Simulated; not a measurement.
Single-point calculation of NdPd3

NdPd3 (Pm-3m, 4 atoms in the cell), set up with DFT, PBE, plane waves, PAW, Ueff = 7 eV on Nd f.

The structure was built on a prototype by a generator; it need not be a known phase.

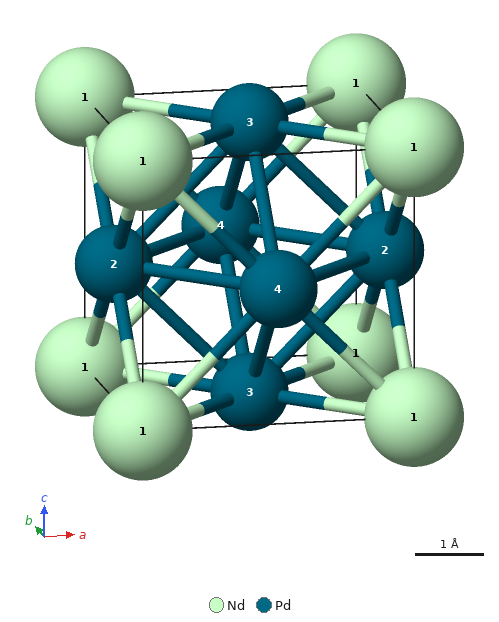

Figure 1. The structure (ball-and-stick view of the cell of the calculation, seen slightly off an axis; atoms are numbered from 1 in the order of the input). An atom can appear more than once, as a periodic image.

### The input
```yaml
crystal:
  lattice:
    - [4.1299961501, 0.0, 0.0]
    - [0.0, 4.1299961501, 0.0]
    - [0.0, 0.0, 4.1299961501]
  atoms:
    - { symbol: Nd, position: [0.0, 0.0, 0.0], spin: 2.0 }
    - { symbol: Pd, position: [0.0, 0.5, 0.5] }
    - { symbol: Pd, position: [0.5, 0.5, 0.0] }
    - { symbol: Pd, position: [0.5, 0.0, 0.5] }
basis:
  ecutwfc: 420
  ecutrho_ratio: 4
kpoints:
  mp_grid: { grid: [8, 8, 8] }
hamiltonian:
  xc: pbe
  hubbard: { sites: [{ species: Nd, l: f, u_eff: 7.0 }] }
scf:
  occupations: { method: gaussian, width: 0.05 }
  max_iter: 50
output:
  forces: true
  stress: true
```

Command:
```bash
dft run input.yaml --threads 4 --pin off --max-ram 9216MiB --backend cpu --events-out ev --progress --plain --runs-dir out
```

### Output
```
Error: inconsistent input (magnetization.spin_polarized): false but per-atom `spin:`, `per_species`, `initial_magnetization`, `magnetic_field`, or `spin_locking` is set
```

### What the run reported

```csv
quantity,value
outcome,refused by the program
space group (tolerance 0.01 Å),Pm-3m (221)
hardware,"4 threads of Arm Neoverse V1, 24 GiB of memory available, shared host"
```

A setting was made wrong on purpose: a moment without spin polarisation (`magnetization` and `crystal.atoms[0].spin`). The program refused the input: “inconsistent input (magnetization.spin_polarized): false but per-atom `spin:`, `per_species`, `initial_magnetization`, `magnetic_field`, or `spin_locking` is set”

Cost: the run behind this (4 atoms in its input) lasted 0.03 s of wall time on 4 threads of Arm Neoverse V1. The machine was shared, and the program was a development build.
